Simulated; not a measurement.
# Molecular dynamics, with input and output: CH$_{12}$OSi$_{4}$ (part 1 of 5)

System: CH$_{12}$OSi$_{4}$.
Method: RKS BHLYP-D4/STO-3G.

It belongs to a series of runs on one base structure; here: dynamics from the last frame of an earlier run. Figures and captions count atoms from 1; the log counts them from 0 in places.

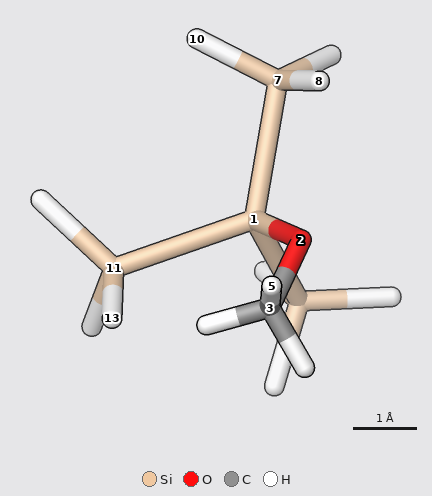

The structure as given in the input (stick view, seen at an oblique angle; atoms are numbered from 1 in the order of the input).

### Input
```yaml
crystal:
  periodic: [false, false, false]
  atoms:
    - { symbol: Si, position_ang: [0.079118, -0.200555, -0.096997] }
    - { symbol: O, position_ang: [0.245806, -0.462219, 1.618363] }
    - { symbol: C, position_ang: [-0.801486, 0.003773, 2.524545] }
    - { symbol: H, position_ang: [-1.550903, -0.790751, 2.784539] }
    - { symbol: H, position_ang: [-0.30181, 0.417935, 3.440087] }
    - { symbol: H, position_ang: [-1.402279, 0.81654, 2.206157] }
    - { symbol: Si, position_ang: [2.275302, -0.022097, -0.624466] }
    - { symbol: H, position_ang: [2.66418, -0.222975, 0.696694] }
    - { symbol: H, position_ang: [2.767419, -1.026876, -1.41649] }
    - { symbol: H, position_ang: [2.51246, 1.371303, -1.022429] }
    - { symbol: Si, position_ang: [-1.337518, 1.70135, -0.374601] }
    - { symbol: H, position_ang: [-2.490065, 1.442992, -1.21554] }
    - { symbol: H, position_ang: [-1.931212, 1.904107, 0.865484] }
    - { symbol: H, position_ang: [-0.690681, 3.020703, -1.028655] }
    - { symbol: Si, position_ang: [-1.1677, -1.713729, -1.037468] }
    - { symbol: H, position_ang: [-2.569956, -1.685255, -0.80845] }
    - { symbol: H, position_ang: [-1.079352, -1.47413, -2.404783] }
    - { symbol: H, position_ang: [-0.690794, -3.14192, -0.951611] }
basis:
  gaussian: { orbitals: STO-3G }
hamiltonian:
  xc: { name: BHLYP }
  dispersion: d4
md:
  timestep: 0.5
  n_steps: 99
  ensemble: nve
  temperature: 300.0
  initial_velocities: maxwell_boltzmann
  seed: 797525
  masses: [{ species: H, mass: 2.014 }]
```

Hardware: 1 thread of Intel Xeon @ 2.50GHz (Skylake/Cascade Lake), 189 GiB of memory available, shared host.

Launched with:
```bash
dft run input.yaml --threads 1 --pin off --max-ram 2048MiB --backend cpu --events-out ev --progress --plain --runs-dir out
```

### Log
```
Engine: dft, x86_64-unknown-linux-gnu
Functional definition: BHLYP
  parameter a = 0.5
  exchange = (1 - a)*b88_x + a*exact_x
  correlation = lyp_c
780 factors; integrals over basis functions are off by at most 1.1e-5 eV
mean field evaluation 1: about -34379.2478 eV, gradient 2.7e1 eV
mean field evaluation 2: about -34380.3514 eV, gradient 2.3e1 eV
mean field evaluation 4: about -34381.9030 eV, gradient 4.4e-1 eV
mean field evaluation 8: about -34381.9252 eV, gradient 2.4e-2 eV
mean field -34381.92520311 eV, -1263.5124463083 hartree, gradient 3.4e-5 eV, S^2 0.000000; 0 other end points of the search recorded, 0 dependent functions left out
the calculation of the forces begins
reference -34381.92537714 eV, -1263.5124527037 hartree; 41, 41 occupied and 17, 17 virtual orbitals, 780 factors
md step     0: t =     0.00 fs  T =   300.0 K  F+E_penalty+E_count = -34382.64975334 eV  E_kin = 0.620448 eV  conserved = -34382.02930535 eV  (22 SCF iters)
these checks for a lower state are left out or cut short: starts, cluster_reference, orbital_swaps, neighbouring_geometries, increment
780 factors; integrals over basis functions are off by at most 1.1e-5 eV
mean field evaluation 16: about -34381.9218 eV, gradient 4.4e-1 eV
mean field -34381.92252374 eV, -1263.5123478433 hartree, gradient 9.1e-6 eV, S^2 0.000000; 0 other end points of the search recorded, 0 dependent functions left out
the calculation of the forces begins
reference -34381.92269767 eV, -1263.5123542351 hartree; 41, 41 occupied and 17, 17 virtual orbitals, 780 factors
md step     1: t =     0.50 fs  T =   299.0 K  F+E_penalty+E_count = -34382.64766096 eV  E_kin = 0.618426 eV  conserved = -34382.02923528 eV  (20 SCF iters)
[... from here on the SCF iterations and repeated set-up lines of each step are left out, up to the last step ...]
md step     2: t =     1.00 fs  T =   312.4 K  F+E_penalty+E_count = -34382.67554352 eV  E_kin = 0.646144 eV  conserved = -34382.02939913 eV  (20 SCF iters)
md step     3: t =     1.50 fs  T =   339.0 K  F+E_penalty+E_count = -34382.73085060 eV  E_kin = 0.701066 eV  conserved = -34382.02978508 eV  (19 SCF iters)
md step     4: t =     2.00 fs  T =   375.8 K  F+E_penalty+E_count = -34382.80754315 eV  E_kin = 0.777204 eV  conserved = -34382.03033920 eV  (26 SCF iters)
md step     5: t =     2.50 fs  T =   418.7 K  F+E_penalty+E_count = -34382.89695048 eV  E_kin = 0.865971 eV  conserved = -34382.03097979 eV  (26 SCF iters)
md step     6: t =     3.00 fs  T =   462.9 K  F+E_penalty+E_count = -34382.98905631 eV  E_kin = 0.957431 eV  conserved = -34382.03162483 eV  (26 SCF iters)
md step     7: t =     3.50 fs  T =   503.6 K  F+E_penalty+E_count = -34383.07380449 eV  E_kin = 1.041592 eV  conserved = -34382.03221201 eV  (26 SCF iters)
md step     8: t =     4.00 fs  T =   536.4 K  F+E_penalty+E_count = -34383.14211507 eV  E_kin = 1.109413 eV  conserved = -34382.03270217 eV  (26 SCF iters)
md step     9: t =     4.50 fs  T =   557.7 K  F+E_penalty+E_count = -34383.18656408 eV  E_kin = 1.153501 eV  conserved = -34382.03306353 eV  (26 SCF iters, 3 dispersion substeps)
md step    10: t =     5.00 fs  T =   565.1 K  F+E_penalty+E_count = -34383.20193988 eV  E_kin = 1.168689 eV  conserved = -34382.03325109 eV  (26 SCF iters, 3 dispersion substeps)
md step    11: t =     5.50 fs  T =   557.4 K  F+E_penalty+E_count = -34383.18595674 eV  E_kin = 1.152756 eV  conserved = -34382.03320104 eV  (26 SCF iters, 3 dispersion substeps)
md step    12: t =     6.00 fs  T =   535.4 K  F+E_penalty+E_count = -34383.14018739 eV  E_kin = 1.107338 eV  conserved = -34382.03284955 eV  (26 SCF iters, 3 dispersion substeps)
md step    13: t =     6.50 fs  T =   502.3 K  F+E_penalty+E_count = -34383.07092377 eV  E_kin = 1.038748 eV  conserved = -34382.03217530 eV  (26 SCF iters, 3 dispersion substeps)
md step    14: t =     7.00 fs  T =   463.3 K  F+E_penalty+E_count = -34382.98934289 eV  E_kin = 0.958094 eV  conserved = -34382.03124841 eV  (26 SCF iters, 3 dispersion substeps)
md step    15: t =     7.50 fs  T =   425.5 K  F+E_penalty+E_count = -34382.91031666 eV  E_kin = 0.880072 eV  conserved = -34382.03024477 eV  (26 SCF iters, 3 dispersion substeps)
md step    16: t =     8.00 fs  T =   396.6 K  F+E_penalty+E_count = -34382.84966389 eV  E_kin = 0.820254 eV  conserved = -34382.02941008 eV  (26 SCF iters, 3 dispersion substeps)
md step    17: t =     8.50 fs  T =   382.7 K  F+E_penalty+E_count = -34382.82042135 eV  E_kin = 0.791452 eV  conserved = -34382.02896966 eV  (20 SCF iters, 3 dispersion substeps)
md step    18: t =     9.00 fs  T =   387.0 K  F+E_penalty+E_count = -34382.82944193 eV  E_kin = 0.800405 eV  conserved = -34382.02903731 eV  (23 SCF iters, 3 dispersion substeps)
md step    19: t =     9.50 fs  T =   409.1 K  F+E_penalty+E_count = -34382.87569132 eV  E_kin = 0.846125 eV  conserved = -34382.02956589 eV  (20 SCF iters, 3 dispersion substeps)
md step    20: t =    10.00 fs  T =   445.1 K  F+E_penalty+E_count = -34382.95092916 eV  E_kin = 0.920551 eV  conserved = -34382.03037818 eV  (20 SCF iters, 3 dispersion substeps)
md step    21: t =    10.50 fs  T =   488.9 K  F+E_penalty+E_count = -34383.04235255 eV  E_kin = 1.011104 eV  conserved = -34382.03124842 eV  (26 SCF iters, 3 dispersion substeps)
md step    22: t =    11.00 fs  T =   533.8 K  F+E_penalty+E_count = -34383.13601869 eV  E_kin = 1.104032 eV  conserved = -34382.03198631 eV  (26 SCF iters, 3 dispersion substeps)
md step    23: t =    11.50 fs  T =   574.1 K  F+E_penalty+E_count = -34383.21979924 eV  E_kin = 1.187314 eV  conserved = -34382.03248494 eV  (26 SCF iters, 3 dispersion substeps)
md step    24: t =    12.00 fs  T =   605.6 K  F+E_penalty+E_count = -34383.28511590 eV  E_kin = 1.252389 eV  conserved = -34382.03272687 eV  (26 SCF iters, 3 dispersion substeps)
md step    25: t =    12.50 fs  T =   626.0 K  F+E_penalty+E_count = -34383.32733925 eV  E_kin = 1.294582 eV  conserved = -34382.03275689 eV  (26 SCF iters, 3 dispersion substeps)
md step    26: t =    13.00 fs  T =   634.7 K  F+E_penalty+E_count = -34383.34521529 eV  E_kin = 1.312568 eV  conserved = -34382.03264735 eV  (26 SCF iters, 3 dispersion substeps)
md step    27: t =    13.50 fs  T =   632.2 K  F+E_penalty+E_count = -34383.33986163 eV  E_kin = 1.307411 eV  conserved = -34382.03245096 eV  (26 SCF iters, 3 dispersion substeps)
md step    28: t =    14.00 fs  T =   619.7 K  F+E_penalty+E_count = -34383.31391402 eV  E_kin = 1.281717 eV  conserved = -34382.03219685 eV  (26 SCF iters, 3 dispersion substeps)
md step    29: t =    14.50 fs  T =   599.2 K  F+E_penalty+E_count = -34383.27109656 eV  E_kin = 1.239214 eV  conserved = -34382.03188294 eV  (26 SCF iters, 3 dispersion substeps)
md step    30: t =    15.00 fs  T =   572.9 K  F+E_penalty+E_count = -34383.21626047 eV  E_kin = 1.184772 eV  conserved = -34382.03148812 eV  (26 SCF iters, 3 dispersion substeps)
md step    31: t =    15.50 fs  T =   543.8 K  F+E_penalty+E_count = -34383.15563787 eV  E_kin = 1.124633 eV  conserved = -34382.03100449 eV  (26 SCF iters, 3 dispersion substeps)
md step    32: t =    16.00 fs  T =   515.6 K  F+E_penalty+E_count = -34383.09688929 eV  E_kin = 1.066429 eV  conserved = -34382.03046027 eV  (26 SCF iters, 3 dispersion substeps)
md step    33: t =    16.50 fs  T =   492.6 K  F+E_penalty+E_count = -34383.04860534 eV  E_kin = 1.018678 eV  conserved = -34382.02992729 eV  (26 SCF iters, 3 dispersion substeps)
md step    34: t =    17.00 fs  T =   478.5 K  F+E_penalty+E_count = -34383.01915327 eV  E_kin = 0.989644 eV  conserved = -34382.02950920 eV  (26 SCF iters, 3 dispersion substeps)
md step    35: t =    17.50 fs  T =   476.6 K  F+E_penalty+E_count = -34383.01506868 eV  E_kin = 0.985760 eV  conserved = -34382.02930821 eV  (26 SCF iters, 3 dispersion substeps)
md step    36: t =    18.00 fs  T =   488.4 K  F+E_penalty+E_count = -34383.03946688 eV  E_kin = 1.010075 eV  conserved = -34382.02939170 eV  (26 SCF iters, 3 dispersion substeps)
md step    37: t =    18.50 fs  T =   513.1 K  F+E_penalty+E_count = -34383.09100541 eV  E_kin = 1.061238 eV  conserved = -34382.02976712 eV  (23 SCF iters, 3 dispersion substeps)
md step    38: t =    19.00 fs  T =   548.0 K  F+E_penalty+E_count = -34383.16377280 eV  E_kin = 1.133394 eV  conserved = -34382.03037910 eV  (26 SCF iters, 3 dispersion substeps)
md step    39: t =    19.50 fs  T =   588.5 K  F+E_penalty+E_count = -34383.24814356 eV  E_kin = 1.217013 eV  conserved = -34382.03113013 eV  (26 SCF iters, 3 dispersion substeps)
md step    40: t =    20.00 fs  T =   628.8 K  F+E_penalty+E_count = -34383.33231095 eV  E_kin = 1.300403 eV  conserved = -34382.03190775 eV  (26 SCF iters, 3 dispersion substeps)
md step    41: t =    20.50 fs  T =   663.1 K  F+E_penalty+E_count = -34383.40407432 eV  E_kin = 1.371466 eV  conserved = -34382.03260831 eV  (26 SCF iters, 3 dispersion substeps)
md step    42: t =    21.00 fs  T =   686.3 K  F+E_penalty+E_count = -34383.45252137 eV  E_kin = 1.419375 eV  conserved = -34382.03314630 eV  (26 SCF iters, 3 dispersion substeps)
md step    43: t =    21.50 fs  T =   694.3 K  F+E_penalty+E_count = -34383.46944246 eV  E_kin = 1.435992 eV  conserved = -34382.03345088 eV  (26 SCF iters, 3 dispersion substeps)
md step    44: t =    22.00 fs  T =   685.2 K  F+E_penalty+E_count = -34383.45048595 eV  E_kin = 1.417023 eV  conserved = -34382.03346276 eV  (26 SCF iters, 3 dispersion substeps)
md step    45: t =    22.50 fs  T =   659.0 K  F+E_penalty+E_count = -34383.39608522 eV  E_kin = 1.362949 eV  conserved = -34382.03313634 eV  (26 SCF iters, 3 dispersion substeps)
md step    46: t =    23.00 fs  T =   618.7 K  F+E_penalty+E_count = -34383.31208319 eV  E_kin = 1.279621 eV  conserved = -34382.03246178 eV  (26 SCF iters, 3 dispersion substeps)
md step    47: t =    23.50 fs  T =   569.7 K  F+E_penalty+E_count = -34383.20975940 eV  E_kin = 1.178267 eV  conserved = -34382.03149275 eV  (26 SCF iters, 3 dispersion substeps)
md step    48: t =    24.00 fs  T =   519.5 K  F+E_penalty+E_count = -34383.10484513 eV  E_kin = 1.074473 eV  conserved = -34382.03037239 eV  (26 SCF iters, 3 dispersion substeps)
md step    49: t =    24.50 fs  T =   476.7 K  F+E_penalty+E_count = -34383.01519759 eV  E_kin = 0.985870 eV  conserved = -34382.02932715 eV  (26 SCF iters, 3 dispersion substeps)
md step    50: t =    25.00 fs  T =   449.0 K  F+E_penalty+E_count = -34382.95726499 eV  E_kin = 0.928649 eV  conserved = -34382.02861565 eV  (26 SCF iters, 3 dispersion substeps)
md step    51: t =    25.50 fs  T =   441.8 K  F+E_penalty+E_count = -34382.94214246 eV  E_kin = 0.913701 eV  conserved = -34382.02844143 eV  (26 SCF iters, 3 dispersion substeps)
md step    52: t =    26.00 fs  T =   456.3 K  F+E_penalty+E_count = -34382.97252199 eV  E_kin = 0.943654 eV  conserved = -34382.02886828 eV  (26 SCF iters, 3 dispersion substeps)
md step    53: t =    26.50 fs  T =   489.3 K  F+E_penalty+E_count = -34383.04175144 eV  E_kin = 1.011962 eV  conserved = -34382.02978994 eV  (26 SCF iters, 3 dispersion substeps)
md step    54: t =    27.00 fs  T =   534.0 K  F+E_penalty+E_count = -34383.13544275 eV  E_kin = 1.104472 eV  conserved = -34382.03097116 eV  (26 SCF iters, 3 dispersion substeps)
md step    55: t =    27.50 fs  T =   581.6 K  F+E_penalty+E_count = -34383.23504829 eV  E_kin = 1.202915 eV  conserved = -34382.03213281 eV  (24 SCF iters, 3 dispersion substeps)
md step    56: t =    28.00 fs  T =   623.3 K  F+E_penalty+E_count = -34383.32216028 eV  E_kin = 1.289126 eV  conserved = -34382.03303437 eV  (26 SCF iters, 3 dispersion substeps)
md step    57: t =    28.50 fs  T =   652.1 K  F+E_penalty+E_count = -34383.38227051 eV  E_kin = 1.348746 eV  conserved = -34382.03352449 eV  (26 SCF iters, 3 dispersion substeps)
md step    58: t =    29.00 fs  T =   664.2 K  F+E_penalty+E_count = -34383.40717544 eV  E_kin = 1.373615 eV  conserved = -34382.03356005 eV  (26 SCF iters, 3 dispersion substeps)
md step    59: t =    29.50 fs  T =   658.8 K  F+E_penalty+E_count = -34383.39573702 eV  E_kin = 1.362542 eV  conserved = -34382.03319479 eV  (26 SCF iters, 3 dispersion substeps)
md step    60: t =    30.00 fs  T =   638.5 K  F+E_penalty+E_count = -34383.35312852 eV  E_kin = 1.320576 eV  conserved = -34382.03255254 eV  (26 SCF iters, 3 dispersion substeps)
md step    61: t =    30.50 fs  T =   607.9 K  F+E_penalty+E_count = -34383.28894479 eV  E_kin = 1.257150 eV  conserved = -34382.03179432 eV  (26 SCF iters, 3 dispersion substeps)
md step    62: t =    31.00 fs  T =   572.3 K  F+E_penalty+E_count = -34383.21470957 eV  E_kin = 1.183638 eV  conserved = -34382.03107145 eV  (26 SCF iters, 3 dispersion substeps)
md step    63: t =    31.50 fs  T =   537.2 K  F+E_penalty+E_count = -34383.14145649 eV  E_kin = 1.110945 eV  conserved = -34382.03051100 eV  (26 SCF iters, 3 dispersion substeps)
md step    64: t =    32.00 fs  T =   506.6 K  F+E_penalty+E_count = -34383.07788322 eV  E_kin = 1.047726 eV  conserved = -34382.03015712 eV  (26 SCF iters, 3 dispersion substeps)
md step    65: t =    32.50 fs  T =   483.3 K  F+E_penalty+E_count = -34383.02954370 eV  E_kin = 0.999546 eV  conserved = -34382.02999733 eV  (26 SCF iters, 3 dispersion substeps)
md step    66: t =    33.00 fs  T =   468.5 K  F+E_penalty+E_count = -34382.99896760 eV  E_kin = 0.968987 eV  conserved = -34382.02998085 eV  (26 SCF iters, 3 dispersion substeps)
md step    67: t =    33.50 fs  T =   462.4 K  F+E_penalty+E_count = -34382.98642687 eV  E_kin = 0.956358 eV  conserved = -34382.03006897 eV  (26 SCF iters, 3 dispersion substeps)
md step    68: t =    34.00 fs  T =   464.5 K  F+E_penalty+E_count = -34382.99076609 eV  E_kin = 0.960593 eV  conserved = -34382.03017263 eV  (26 SCF iters, 3 dispersion substeps)
md step    69: t =    34.50 fs  T =   473.8 K  F+E_penalty+E_count = -34383.01026289 eV  E_kin = 0.979973 eV  conserved = -34382.03028982 eV  (26 SCF iters, 3 dispersion substeps)
md step    70: t =    35.00 fs  T =   489.6 K  F+E_penalty+E_count = -34383.04293347 eV  E_kin = 1.012515 eV  conserved = -34382.03041806 eV  (26 SCF iters, 3 dispersion substeps)
md step    71: t =    35.50 fs  T =   510.6 K  F+E_penalty+E_count = -34383.08661545 eV  E_kin = 1.056046 eV  conserved = -34382.03056983 eV  (26 SCF iters, 3 dispersion substeps)
md step    72: t =    36.00 fs  T =   535.8 K  F+E_penalty+E_count = -34383.13880074 eV  E_kin = 1.108037 eV  conserved = -34382.03076335 eV  (27 SCF iters, 3 dispersion substeps)
md step    73: t =    36.50 fs  T =   563.5 K  F+E_penalty+E_count = -34383.19636719 eV  E_kin = 1.165351 eV  conserved = -34382.03101642 eV  (27 SCF iters, 3 dispersion substeps)
md step    74: t =    37.00 fs  T =   591.8 K  F+E_penalty+E_count = -34383.25532664 eV  E_kin = 1.223989 eV  conserved = -34382.03133775 eV  (23 SCF iters, 3 dispersion substeps)
md step    75: t =    37.50 fs  T =   618.4 K  F+E_penalty+E_count = -34383.31072176 eV  E_kin = 1.279004 eV  conserved = -34382.03171801 eV  (26 SCF iters, 3 dispersion substeps)
md step    76: t =    38.00 fs  T =   640.5 K  F+E_penalty+E_count = -34383.35680830 eV  E_kin = 1.324688 eV  conserved = -34382.03212016 eV  (26 SCF iters, 3 dispersion substeps)
md step    77: t =    38.50 fs  T =   655.3 K  F+E_penalty+E_count = -34383.38764854 eV  E_kin = 1.355172 eV  conserved = -34382.03247656 eV  (26 SCF iters, 3 dispersion substeps)
md step    78: t =    39.00 fs  T =   660.2 K  F+E_penalty+E_count = -34383.39815873 eV  E_kin = 1.365461 eV  conserved = -34382.03269736 eV  (26 SCF iters, 3 dispersion substeps)
md step    79: t =    39.50 fs  T =   654.1 K  F+E_penalty+E_count = -34383.38549133 eV  E_kin = 1.352803 eV  conserved = -34382.03268806 eV  (26 SCF iters, 3 dispersion substeps)
md step    80: t =    40.00 fs  T =   637.3 K  F+E_penalty+E_count = -34383.35043978 eV  E_kin = 1.318057 eV  conserved = -34382.03238241 eV  (26 SCF iters, 3 dispersion substeps)
md step    81: t =    40.50 fs  T =   612.4 K  F+E_penalty+E_count = -34383.29836233 eV  E_kin = 1.266579 eV  conserved = -34382.03178284 eV  (26 SCF iters, 3 dispersion substeps)
md step    82: t =    41.00 fs  T =   584.1 K  F+E_penalty+E_count = -34383.23906272 eV  E_kin = 1.208080 eV  conserved = -34382.03098322 eV  (26 SCF iters, 3 dispersion substeps)
```

The BHLYP-D4/STO-3G dynamics run behind this (18 atoms in its input) took 20 min (wall time) on one thread of Intel Xeon at 2.5 GHz (Skylake/Cascade Lake). The machine was shared, so the time is rough. The program was a development build.
